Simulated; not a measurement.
# Zr2Si: a trial structure relaxed

Aim: relax Zr2Si from this start, cadmium chloride type (R-3m, No. 166), and see where it ends.

Program: an electronic-structure code. Level of theory: DFT PBE, scalar-relativistic, plane waves, PAW. These are calculated values, not measurements.

## 1. The structure to begin with

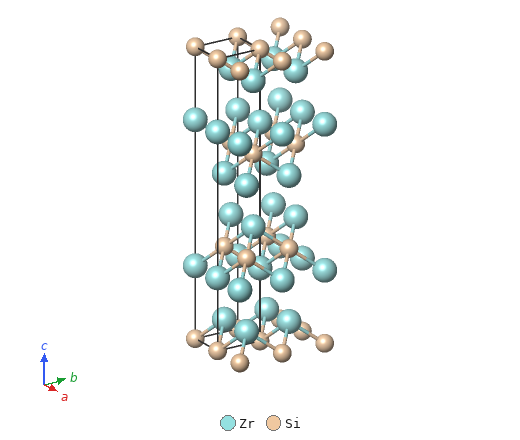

Start, viewed slightly off an axis; zirconium light teal, silicon light orange. 2×2×1 cells are drawn. Atoms on the faces are drawn again on the opposite ones. The cell drawn here is the conventional one.

Structure file:

```cif
data_structure
_symmetry_space_group_name_H-M 'P 1'
_symmetry_Int_Tables_number 1
_cell_length_a 5.7625
_cell_length_b 5.7625
_cell_length_c 5.7625
_cell_angle_alpha 36.030
_cell_angle_beta 36.030
_cell_angle_gamma 36.030
_cell_volume 59.22
loop_
_atom_site_label
_atom_site_type_symbol
_atom_site_fract_x
_atom_site_fract_y
_atom_site_fract_z
_atom_site_occupancy
Zr1 Zr 0.75000 0.75000 0.75000 1
Zr2 Zr 0.25000 0.25000 0.25000 1
Si1 Si 0.00000 0.00000 0.00000 1
```

## 2. Quick check of gap, pressure and forces

input.yaml

```yaml
crystal:
  lattice:
    - [1.7821428347, 1.0289206454, 5.382527256]
    - [-1.7821428347, 1.0289206454, 5.382527256]
    - [0.0, -2.0578412907, 5.382527256]
  atoms:
    - { symbol: Zr, position: [0.75, 0.75, 0.75] }
    - { symbol: Zr, position: [0.25, 0.25, 0.25] }
    - { symbol: Si, position: [0.0, 0.0, 0.0] }
basis:
  ecutwfc: 420
kpoints:
  mp_grid: { grid: [6, 6, 6] }
hamiltonian:
  xc: pbe
scf:
  occupations: { method: gaussian, width: 0.1 }
  lower_state_search: "off"
output:
  forces: true
  stress: true
  eigenvalues: true
```

The run is started by

```sh
> dft run input.yaml --threads 1 --pin off --max-ram 2560MiB --backend cpu --events-out ev --progress --plain --runs-dir out
```

The log of the run, cut to the lines that bear on the results:

```text
[...]
SCF converged after 6 iterations
Free energy (F): -9003.738838 eV
[...]
E sigma→0 (E₀):  -9003.736569 eV
Entropy (-TS):   -0.004538 eV (-1.513 meV/atom)
Fermi energy:    12.975426 eV
[...]
--- Forces (eV/Å), atoms counted from 1 ---
  atom   1  Zr    -0.00000000     0.00000000     3.20485632
  atom   2  Zr     0.00000000    -0.00000000    -3.20485632
  atom   3  Si     0.00000000     0.00000000    -0.00000000
[...]
--- Stress (GPa, compression-positive) ---
       21.714490       0.000000       0.000000
        0.000000      21.714490      -0.000000
        0.000000      -0.000000      18.195455
  P = ⅓ Tr σ = 20.5415 GPa (205.415 kbar)
--- Band table (eV; the first three rows and the last of 32) ---
  k-point 0: bands = ["-35.4082", "-35.3298", "-13.8670", "-13.3831", "-13.3831", "-13.2843", "-13.2843", "-13.2475", "4.1051", "8.8160", "11.2966", "11.2966", "12.0641", "13.0501", "13.0501", "13.9777", "14.7526", "14.7526"]
[...]
```

Run time: 3 s. Hardware: 1 thread of Intel Xeon Platinum 8488C (Sapphire Rapids), shared host; peak memory 0.37 GiB.

From the probe: pressure 20.5 GPa, largest force 3.20 eV/Å, gap on this mesh none (metal). With stress or forces this large, a rough relaxation on a coarse mesh goes ahead of the careful one.

## 3. A loose first relaxation

input.yaml, as its differences from that of step 2:

```diff
@@ -22 +22,6 @@
   eigenvalues: true
+relax:
+  adjacent_minimum: "off"
+  f_tol: 0.04
+  max_steps: 70
+  cell: { stress_tol: 0.4 }
```

The run is started by

```sh
> dft run input.yaml --threads 1 --pin off --max-ram 2560MiB --backend cpu --events-out ev --progress --plain --runs-dir out
```

The log of the run:

```text
Warning: RAYON_NUM_THREADS=1 ignored (pool sized by the plan → 1); use --threads N
basis.fft_grid_basis auto: the FFT boxes are laid along the combinations [[1, 0, -1], [0, 1, -1], [0, 0, 1]] of the cell's own vectors, 3.564, 3.564 and 5.762 Å long. The dense box has 24×24×40 points. Along the cell's own vectors, as sized, it would have 40×40×40, 2.78 times as many. Of the 12 symmetry operations that the crystal satisfies within crystal.symmetry.tolerance (time reversal apart; of a slab, those that keep its plane) the dense box along the cell's own vectors carries 12, and the one as laid loses 8 of those. basis.fft_grid_basis: typed keeps the cell's own vectors: state it where this run's energies or levels are differenced outside the engine with another run's, or held beside a run that keeps those vectors.
Engine: dft, x86_64-unknown-linux-gnu
Pseudopotentials: kind: paw
Pseudopotential: Zr, paw, valence charge 12, recommended cutoff 420 eV (normal), Zr.paw
Pseudopotential: Si, paw, valence charge 4, recommended cutoff 420 eV (normal), Si.paw
Functional definition: PBE
  parameter kappa = 0.804
  parameter beta = 0.06672455060314922
  exchange = pbe_x(kappa = kappa, mu = beta*pi^2/3)
  correlation = pbe_c(beta = beta)
Crystal: 3 atoms, lattice volume = 59.219 Å³
Basis set: ecut = 420 eV, 1163 PW (Γ), FFT grids on a1−a3, a2−a3, a3, exchange–correlation on 48×48×80 points (8 copies of the dense FFT grid, shifted against one another)
Bands: 18, of which v1, the nominal top of the filled ones, is band 14 counted from 1 (13 counted from 0)
Symmetry: 12 space group operations
Space group: R-3m (ITA 166), of the structure as read, at distance tolerance 3.9e-5 Å
k-points: 32 of 216
Non-local potential: Zr, projectors of the file, l = 0: 3, l = 1: 2, l = 2: 2, l = 3: 2
Non-local potential: Si, projectors of the file, l = 0: 2, l = 1: 2, l = 2: 2
PAW form: soft (Blöchl's): semilocal exchange-correlation on the pseudo side does not see the compensation charge
PAW one-centre angular grid: Zr, 590 points (default); XC on 64 Gauss nodes
PAW one-centre angular grid: Si, 110 points (default); XC on 64 Gauss nodes
Initial density: superposition of atomic densities (neutral atoms: chi_scale 0, normalization atom), corrected by the library's trained network
Initial wavefunctions: pseudopotential atomic-orbital guess
Functional: x = pbe(κ = 0.804, μ = 0.2195149727645171), c = pbe(β = 0.06672455060314922)
SCF iter   1: F=—  HF=-9003.741878 eV  |F-HF|=—  |Δ(HF+E_count)|=         —  Δρ=5.63e-3  dr2=1.62e-2  ethr=1.77e-3  ⟨swp⟩=5.1  Hψ=2877  notcnv=0
preconditioner: auto → Kerker (q_TF=auto, 2.408 Å⁻¹)  [metal: Δε(μ)=0.075 eV  Ē_g=4.743 eV  σ=0.100 eV  W_gap=0.37  n_scr=16 (ndim 8)  ℏωp=16.7 eV  f_vac=0.000  D(μ)=0.89/eV (n_scr^D=2)]
SCF iter   2: F=—  HF=-9003.739708 eV  |F-HF|=—  |Δ(HF+E_count)|=   2.17e-3  Δρ=3.28e-3  dr2=5.92e-3  ethr=5.80e-5  ⟨swp⟩=1.0  Hψ=832  notcnv=0
SCF iter   3: F=—  HF=-9003.738849 eV  |F-HF|=—  |Δ(HF+E_count)|=   8.59e-4  Δρ=5.08e-4  dr2=1.67e-4  ethr=2.11e-5  ⟨swp⟩=2.8  Hψ=985  notcnv=0
SCF iter   4: F=—  HF=-9003.738840 eV  |F-HF|=—  |Δ(HF+E_count)|=   9.22e-6  Δρ=9.91e-5  dr2=6.08e-6  ethr=5.96e-7  ⟨swp⟩=2.2  Hψ=914  notcnv=0
SCF iter   5: F=—  HF=-9003.738839 eV  |F-HF|=—  |Δ(HF+E_count)|=   1.04e-6  Δρ=2.31e-5  dr2=3.76e-7  ethr=2.17e-8  ⟨swp⟩=1.8  Hψ=914  notcnv=0
SCF iter   6: F=-9003.738838 eV  HF=-9003.738838 eV  |F-HF|=5.81e-9  |Δ(HF+E_count)|=   3.31e-8  Δρ=4.77e-6  dr2=1.87e-8  ethr=3.57e-10  ⟨swp⟩=4.9  Hψ=2291  notcnv=0
SCF 1 converged in 6 iterations: F = -9003.738838 eV  dr2 = 1.87e-8
relax step   1: F+E_penalty+E_count = -9003.73883848 eV  Δ(F+E_penalty+E_count) = +0.000e0 eV  max|allowed force component| = 3.205e0 eV/Å  Δτ_max = 0.0000 Å  P = +20.541 GPa  Ω = 59.219 Å³  (6 SCF iters, dr2 threshold 1.00e-7 eV, accepted)
Crystal: 3 atoms, lattice volume = 62.971 Å³
Basis set: ecut = 420 eV, 1201 PW (Γ), FFT grids on a1−a3, a2−a3, a3, exchange–correlation on 48×48×80 points (8 copies of the dense FFT grid, shifted against one another)
Initial density: handed on by an earlier stage of this run
Initial wavefunctions: those handed on with the density
SCF iter   1: F=—  HF=-9004.955935 eV  |F-HF|=—  |Δ(HF+E_count)|=         —  Δρ=2.82e-2  dr2=2.22e0  ethr=3.10e-3  ⟨swp⟩=6.3  Hψ=3080  notcnv=0
preconditioner: auto → Kerker (q_TF=auto, 2.384 Å⁻¹)  [metal: Δε(μ)=0.106 eV  Ē_g=4.177 eV  σ=0.100 eV  W_gap=0.46  n_scr=16 (ndim 8)  ℏωp=16.2 eV  f_vac=0.000  D(μ)=0.92/eV (n_scr^D=2)]
SCF iter   2: F=—  HF=-9004.660218 eV  |F-HF|=—  |Δ(HF+E_count)|=   2.96e-1  Δρ=1.60e-2  dr2=7.83e-1  ethr=3.10e-3  ⟨swp⟩=1.4  Hψ=861  notcnv=0
SCF iter   3: F=—  HF=-9004.498556 eV  |F-HF|=—  |Δ(HF+E_count)|=   1.62e-1  Δρ=2.41e-3  dr2=1.05e-2  ethr=2.80e-3  ⟨swp⟩=2.0  Hψ=881  notcnv=0
SCF iter   4: F=—  HF=-9004.494959 eV  |F-HF|=—  |Δ(HF+E_count)|=   3.60e-3  Δρ=5.87e-4  dr2=3.00e-4  ethr=3.74e-5  ⟨swp⟩=2.0  Hψ=945  notcnv=0
SCF iter   5: F=—  HF=-9004.494897 eV  |F-HF|=—  |Δ(HF+E_count)|=   6.19e-5  Δρ=1.41e-4  dr2=1.61e-5  ethr=1.07e-6  ⟨swp⟩=2.1  Hψ=743  notcnv=0
SCF iter   6: F=—  HF=-9004.494895 eV  |F-HF|=—  |Δ(HF+E_count)|=   2.00e-6  Δρ=2.88e-5  dr2=5.32e-7  ethr=5.74e-8  ⟨swp⟩=2.4  Hψ=895  notcnv=0
SCF iter   7: F=-9004.494895 eV  HF=-9004.494895 eV  |F-HF|=1.62e-8  |Δ(HF+E_count)|=   3.96e-8  Δρ=6.61e-6  dr2=4.01e-8  ethr=1.07e-9  ⟨swp⟩=5.1  Hψ=2581  notcnv=0
SCF 2 converged in 7 iterations: F = -9004.494895 eV  dr2 = 4.01e-8
relax step   2: F+E_penalty+E_count = -9004.49489505 eV  Δ(F+E_penalty+E_count) = -7.561e-1 eV  max|allowed force component| = 4.568e-1 eV/Å  Δτ_max = 0.1946 Å  P = +2.472 GPa  Ω = 62.971 Å³  energy of the carried Pulay correction = -6.452e-4 eV  (7 SCF iters, dr2 threshold 3.00e-7 eV, accepted)
Crystal: 3 atoms, lattice volume = 67.455 Å³
Basis set: ecut = 420 eV, 1321 PW (Γ), FFT grids on a1−a3, a2−a3, a3, exchange–correlation on 48×48×80 points (8 copies of the dense FFT grid, shifted against one another)
iter 1 solved again at ethr=6.03e-4 eV; its pass at ethr=3.10e-3 eV (dr2=1.69e-1 eV) is discarded
SCF iter   1: F=—  HF=-9004.558540 eV  |F-HF|=—  |Δ(HF+E_count)|=         —  Δρ=8.02e-3  dr2=1.70e-1  ethr=6.03e-4  ⟨swp⟩=1.0  Hψ=3701  notcnv=0
preconditioner: auto → Kerker (q_TF=auto, 2.356 Å⁻¹)  [metal: Δε(μ)=0.035 eV  Ē_g=4.384 eV  σ=0.100 eV  W_gap=0.20  n_scr=16 (ndim 8)  ℏωp=15.7 eV  f_vac=0.000  D(μ)=1.44/eV (n_scr^D=8)]
SCF iter   2: F=—  HF=-9004.534226 eV  |F-HF|=—  |Δ(HF+E_count)|=   2.43e-2  Δρ=4.63e-3  dr2=6.12e-2  ethr=6.03e-4  ⟨swp⟩=1.0  Hψ=578  notcnv=0
SCF iter   3: F=—  HF=-9004.519946 eV  |F-HF|=—  |Δ(HF+E_count)|=   1.43e-2  Δρ=7.78e-4  dr2=1.16e-3  ethr=2.18e-4  ⟨swp⟩=2.0  Hψ=751  notcnv=0
SCF iter   4: F=—  HF=-9004.519618 eV  |F-HF|=—  |Δ(HF+E_count)|=   3.27e-4  Δρ=1.94e-4  dr2=4.01e-5  ethr=4.13e-6  ⟨swp⟩=2.0  Hψ=822  notcnv=0
SCF iter   5: F=—  HF=-9004.519613 eV  |F-HF|=—  |Δ(HF+E_count)|=   5.94e-6  Δρ=3.72e-5  dr2=1.06e-6  ethr=1.43e-7  ⟨swp⟩=2.0  Hψ=766  notcnv=0
SCF iter   6: F=-9004.519613 eV  HF=-9004.519613 eV  |F-HF|=2.13e-8  |Δ(HF+E_count)|=   1.62e-8  Δρ=7.22e-6  dr2=5.93e-8  ethr=1.07e-9  ⟨swp⟩=5.1  Hψ=2595  notcnv=0
SCF 3 converged in 6 iterations: F = -9004.519613 eV  dr2 = 5.93e-8
relax step   3: F+E_penalty+E_count = -9004.51961255 eV  Δ(F+E_penalty+E_count) = -2.472e-2 eV  max|allowed force component| = 2.793e-1 eV/Å  Δτ_max = 0.0797 Å  P = -2.523 GPa  Ω = 67.455 Å³  energy of the carried Pulay correction = -1.366e-3 eV  (6 SCF iters, dr2 threshold 3.00e-7 eV, accepted)
Crystal: 3 atoms, lattice volume = 65.325 Å³
Basis set: ecut = 420 eV, 1283 PW (Γ), FFT grids on a1−a3, a2−a3, a3, exchange–correlation on 48×48×80 points (8 copies of the dense FFT grid, shifted against one another)
iter 1 solved again at ethr=4.46e-5 eV; its pass at ethr=3.10e-3 eV (dr2=1.25e-2 eV) is discarded
SCF iter   1: F=—  HF=-9004.555812 eV  |F-HF|=—  |Δ(HF+E_count)|=         —  Δρ=2.87e-3  dr2=1.34e-2  ethr=4.46e-5  ⟨swp⟩=1.0  Hψ=3530  notcnv=0
preconditioner: auto → none  [insulator: Δε(μ)=0.112 eV  Ē_g=4.353 eV  σ=0.100 eV  W_gap=0.54  n_scr=16 (ndim 8)  ℏωp=15.9 eV  f_vac=0.000  D(μ)=1.37/eV (n_scr^D=2)  ε∞_Penn≈14.4]
SCF iter   2: F=—  HF=-9004.553694 eV  |F-HF|=—  |Δ(HF+E_count)|=   2.12e-3  Δρ=1.37e-3  dr2=3.97e-3  ethr=4.46e-5  ⟨swp⟩=2.0  Hψ=796  notcnv=0
SCF iter   3: F=—  HF=-9004.552812 eV  |F-HF|=—  |Δ(HF+E_count)|=   8.82e-4  Δρ=6.69e-4  dr2=1.48e-4  ethr=1.42e-5  ⟨swp⟩=2.3  Hψ=845  notcnv=0
SCF iter   4: F=—  HF=-9004.552807 eV  |F-HF|=—  |Δ(HF+E_count)|=   5.64e-6  Δρ=1.52e-4  dr2=5.09e-6  ethr=5.29e-7  ⟨swp⟩=2.7  Hψ=981  notcnv=0
iter 5 did not close the SCF: its close was put off for the readings that it lacked (scf_convergence_deferred on its scf_iter line)
SCF iter   5: F=-9004.552809 eV  HF=-9004.552809 eV  |F-HF|=3.96e-8  |Δ(HF+E_count)|=   2.50e-6  Δρ=2.06e-5  dr2=1.69e-7  ethr=1.82e-8  ⟨swp⟩=3.0  Hψ=976  notcnv=0
SCF iter   6: F=-9004.552809 eV  HF=-9004.552809 eV  |F-HF|=1.32e-9  |Δ(HF+E_count)|=   1.38e-8  Δρ=3.57e-6  dr2=3.41e-9  ethr=6.03e-10  ⟨swp⟩=2.8  Hψ=2095  notcnv=0
SCF 4 converged in 6 iterations: F = -9004.552809 eV  dr2 = 3.41e-9
relax step   4: F+E_penalty+E_count = -9004.55280924 eV  Δ(F+E_penalty+E_count) = -3.320e-2 eV  max|allowed force component| = 7.177e-2 eV/Å  Δτ_max = 0.0314 Å  P = -0.163 GPa  Ω = 65.325 Å³  energy of the carried Pulay correction = -1.030e-3 eV  (6 SCF iters, dr2 threshold 3.00e-7 eV, accepted)
Crystal: 3 atoms, lattice volume = 65.055 Å³
Basis set: ecut = 420 eV, 1259 PW (Γ), FFT grids on a1−a3, a2−a3, a3, exchange–correlation on 48×48×80 points (8 copies of the dense FFT grid, shifted against one another)
iter 1 solved again at ethr=2.68e-6 eV; its pass at ethr=3.10e-3 eV (dr2=7.52e-4 eV) is discarded
SCF iter   1: F=—  HF=-9004.553882 eV  |F-HF|=—  |Δ(HF+E_count)|=         —  Δρ=7.10e-4  dr2=7.86e-4  ethr=2.68e-6  ⟨swp⟩=2.0  Hψ=3401  notcnv=0
preconditioner: auto → Kerker (q_TF=auto, 2.371 Å⁻¹)  [metal: Δε(μ)=0.089 eV  Ē_g=4.378 eV  σ=0.100 eV  W_gap=0.45  n_scr=16 (ndim 8)  ℏωp=15.9 eV  f_vac=0.000  D(μ)=1.37/eV (n_scr^D=2)]
SCF iter   2: F=—  HF=-9004.553762 eV  |F-HF|=—  |Δ(HF+E_count)|=   1.20e-4  Δρ=3.66e-4  dr2=2.22e-4  ethr=2.68e-6  ⟨swp⟩=1.3  Hψ=593  notcnv=0
SCF iter   3: F=—  HF=-9004.553712 eV  |F-HF|=—  |Δ(HF+E_count)|=   5.01e-5  Δρ=5.83e-5  dr2=9.81e-6  ethr=7.93e-7  ⟨swp⟩=2.0  Hψ=709  notcnv=0
SCF iter   4: F=-9004.553709 eV  HF=-9004.553709 eV  |F-HF|=1.35e-7  |Δ(HF+E_count)|=   2.74e-6  Δρ=1.81e-5  dr2=2.93e-7  ethr=1.07e-9  ⟨swp⟩=3.5  Hψ=2489  notcnv=0
SCF 5 converged in 4 iterations: F = -9004.553709 eV  dr2 = 2.93e-7
relax step   5: F+E_penalty+E_count = -9004.55370869 eV  Δ(F+E_penalty+E_count) = -8.994e-4 eV  max|allowed force component| = 2.894e-4 eV/Å  Δτ_max = 0.0067 Å  P = +0.111 GPa  Ω = 65.055 Å³  energy of the carried Pulay correction = -9.868e-4 eV  (4 SCF iters, dr2 threshold 3.00e-7 eV, accepted)
Basis set: ecut = 420 eV, 1259 PW (Γ), FFT grids on a1−a3, a2−a3, a3, exchange–correlation on 54×54×80 points (8 copies of the dense FFT grid, shifted against one another)
Initial wavefunctions: pseudopotential atomic-orbital guess (no wavefunctions were taken with the density)
iter 1 solved again at ethr=2.58e-8 eV; its pass at ethr=3.10e-3 eV (dr2=7.22e-6 eV) is discarded
SCF iter   1: F=—  HF=-9004.554995 eV  |F-HF|=—  |Δ(HF+E_count)|=         —  Δρ=1.37e-4  dr2=1.76e-6  ethr=2.58e-8  ⟨swp⟩=3.0  Hψ=4605  notcnv=0
preconditioner: auto → Kerker (q_TF=auto, 2.371 Å⁻¹)  [metal: Δε(μ)=0.087 eV  Ē_g=4.384 eV  σ=0.100 eV  W_gap=0.44  n_scr=16 (ndim 8)  ℏωp=15.9 eV  f_vac=0.000  D(μ)=1.38/eV (n_scr^D=2)]
SCF iter   2: F=—  HF=-9004.555002 eV  |F-HF|=—  |Δ(HF+E_count)|=   7.52e-6  Δρ=7.21e-5  dr2=4.97e-7  ethr=6.27e-9  ⟨swp⟩=1.8  Hψ=684  notcnv=0
SCF iter   3: F=—  HF=-9004.555005 eV  |F-HF|=—  |Δ(HF+E_count)|=   2.96e-6  Δρ=4.01e-6  dr2=1.43e-8  ethr=1.77e-9  ⟨swp⟩=3.0  Hψ=1147  notcnv=0
SCF iter   4: F=-9004.555005 eV  HF=-9004.555005 eV  |F-HF|=6.80e-10  |Δ(HF+E_count)|=  8.62e-10  Δρ=1.13e-6  dr2=1.58e-9  ethr=6.86e-12  ⟨swp⟩=4.5  Hψ=2188  notcnv=0
SCF 6 converged in 4 iterations: F = -9004.555005 eV  dr2 = 1.58e-9
relax step   6: F+E_penalty+E_count = -9004.55500540 eV  Δ(F+E_penalty+E_count) = -1.297e-3 eV  max|allowed force component| = 6.394e-4 eV/Å  Δτ_max = 0.0000 Å  P = +0.124 GPa  Ω = 65.055 Å³  stress off target by 1.52e-1 GPa  SCF on the basis re-selected at this cell (its energy is not comparable with the rows above)  (4 SCF iters)
basis re-selected at this cell: Δ(F+E_penalty+E_count) = -1.297e-3 eV, ΔP = +0.013 GPa vs the last step (what re-selecting the basis moved, of the pressure what is left beyond the Pulay correction that the steps carried, after the strain that the cell walked since its last selection, with what the two solves' SCF thresholds leave and, on support functions, any second-order correction that the steps lacked; it is no measure of the basis error at this ecutwfc). The dense FFT grid was sized anew with the basis: this SCF ran on 27×27×40 points, the steps before it on 24×24×40, so part of this shift can come from that change (see relax.cell in the input reference). This SCF's stress stands 1.52e-1 GPa from its target on what of the cell is left free (relax.cell.stress_tol is 4.00e-1 GPa) and its largest allowed force component is 6.39e-4 eV/Å (relax.f_tol is 4.00e-2 eV/Å): within both
SCF converged after 4 iterations
Free energy (F): -9004.555005 eV
Harris-Foulkes:  -9004.555005 eV  (|F-HF|=6.80e-10)
Internal energy: -9004.548121 eV  (E = F + TS)
E sigma→0 (E₀):  -9004.551563 eV
Entropy (-TS):   -0.006884 eV (-2.295 meV/atom)
Fermi energy:    11.652903 eV
--- Per-component energies (eV) ---
  E_band       = -221.894796
  E_kinetic    = 705.569103
  E_local      = -1437.146495  (includes V_loc(G=0)·N_el)
  E_nonlocal   = 186.643694
  E_hartree    = 457.558948
  E_xc         = -378.881701
  E_vxc        = -429.035994  (∫ρ·V_xc dr)
  E_paw        = -6420.740938  (= ΣΔE_a)
  E_vpaw       = -163.042821  (= ΣTr[D̂ρ^β])
  E_aug_tail   = 0.000055  (compensation charges beyond the density's cutoff)
  E_ewald      = -2117.550788
  E_smearing   = -0.006884  (= −TS)
  E_closure    = -0.000000  (closes the sum)
  Σ components = -9004.555005   (vs F -9004.555005, Δ=0.00e0)
--- Forces (eV/Å), atoms counted from 1 ---
  atom   1  Zr    -0.00000000    -0.00000000    -0.00063944
  atom   2  Zr     0.00000000     0.00000000     0.00063944
  atom   3  Si    -0.00000000     0.00000000     0.00000000
  max |Σ_I F_I| component: 1.85e-17 eV/Å
--- Stress (GPa, compression-positive) ---
        0.152455       0.000000       0.000000
        0.000000       0.152455      -0.000000
        0.000000      -0.000000       0.067797
  P = ⅓ Tr σ = 0.1242 GPa (1.242 kbar)
--- Band table (eV; the first three rows and the last of 32) ---
  k-point 0: bands = ["-37.0683", "-36.9846", "-15.3645", "-15.0626", "-15.0626", "-14.9314", "-14.9314", "-14.8452", "3.0201", "7.9577", "10.2111", "10.2111", "10.7101", "11.5693", "11.5693", "13.4741", "13.5671", "13.5671"]
  k-point 1: bands = ["-37.0599", "-36.9869", "-15.3294", "-15.1093", "-15.0717", "-14.9800", "-14.9433", "-14.8622", "3.3685", "8.3113", "9.3598", "10.3199", "11.0012", "11.3496", "11.8547", "12.8792", "13.6085", "13.7165"]
  k-point 2: bands = ["-37.0395", "-36.9948", "-15.2570", "-15.1940", "-15.0897", "-15.0583", "-14.9670", "-14.9231", "4.1401", "8.5511", "9.0389", "10.4767", "10.6186", "10.9349", "12.3109", "12.4433", "13.8241", "14.2910"]
  k-point 31: bands = ["-37.0541", "-36.9991", "-15.2105", "-15.0416", "-15.0416", "-15.0113", "-14.9532", "-14.9532", "3.5083", "7.0693", "10.8018", "10.8018", "10.8553", "12.0224", "12.0224", "12.8650", "12.8651", "12.8651"]
--- Relaxed structure (5 steps of the walk, 5 accepted, 1 SCFs on fresh bases) ---
  F+E_penalty+E_count = -9004.55500540 eV   max|allowed force component| = 6.394e-4 eV/Å   (the final SCF, on the basis selected at the relaxed cell)
  cell:  # Å, volume = 65.0551 Å³
    - [1.881048177229456, 1.0860236714985156, 5.307509220703622]
    - [-1.881048177229456, 1.0860236714985156, 5.307509220703622]
    - [-1.4314477953945212e-33, -2.1720473429477276, 5.30750922071371]
  atoms:
    - { symbol: Zr, position: [0.7594789887224089, 0.7594789887224089, 0.759478988722409] }
    - { symbol: Zr, position: [0.2405210112775909, 0.2405210112775909, 0.2405210112775909] }
    - { symbol: Si, position: [-1.110102811421469e-18, -1.1101028114214656e-18, -1.110102811442307e-18] }
```

Run time: 14 s. Hardware: 1 thread of Intel Xeon Platinum 8488C (Sapphire Rapids), shared host; peak memory 0.39 GiB.

The steps of the relaxation:

| step | E - E(step 1) (eV/cell) | largest force component (eV/Å) | pressure (GPa) | volume (Å³) |
| --- | --- | --- | --- | --- |
| 1 | 0.0000 | 3.2049 | 20.54 | 59.22 |
| 2 | -0.7561 | 0.4568 | 2.47 | 62.97 |
| 3 | -0.7808 | 0.2793 | -2.52 | 67.45 |
| 4 | -0.8140 | 0.0718 | -0.16 | 65.32 |
| 5 | -0.8149 | 0.0003 | 0.11 | 65.06 |
| 6 | -0.8162 | 0.0006 | 0.12 | 65.06 |

Step 1 is the start. Step 6 repeats the geometry before it on a plane-wave basis chosen anew for that cell, so its energy need not be comparable with the rows above.

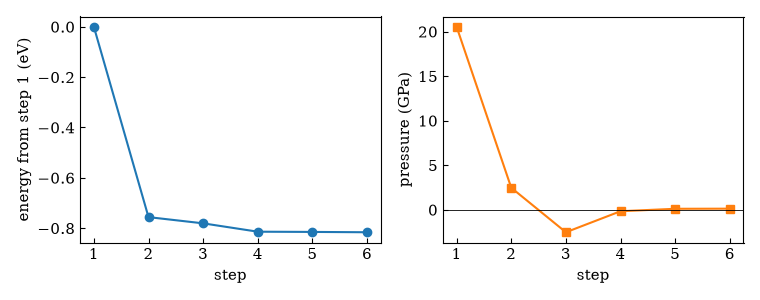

Energy and pressure along the relaxation.

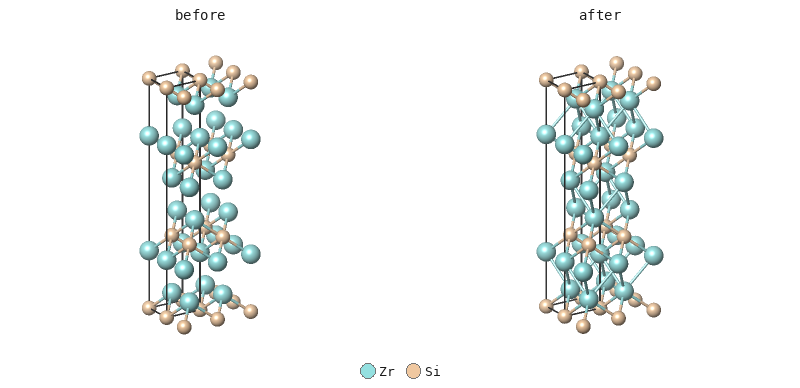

Before and after, at one scale.

Lengths and angles in the start's conventional setting:

|  | before | after | change |
| --- | --- | --- | --- |
| a (Å) | 3.564 | 3.762 | +5.5 % |
| b (Å) | 3.564 | 3.762 | +5.5 % |
| c (Å) | 16.148 | 15.923 | -1.4 % |
| volume (Å³/atom) | 19.74 | 21.69 | +9.9 % |
| shortest distance (Å) | 2.459 | 2.627 | +6.8 % |
| space group (0.01 Å) | R-3m | R-3m | same |

The run keeps the 12 symmetry operations of the start, so it could not have lowered the symmetry.

[end of part 1 of 2]
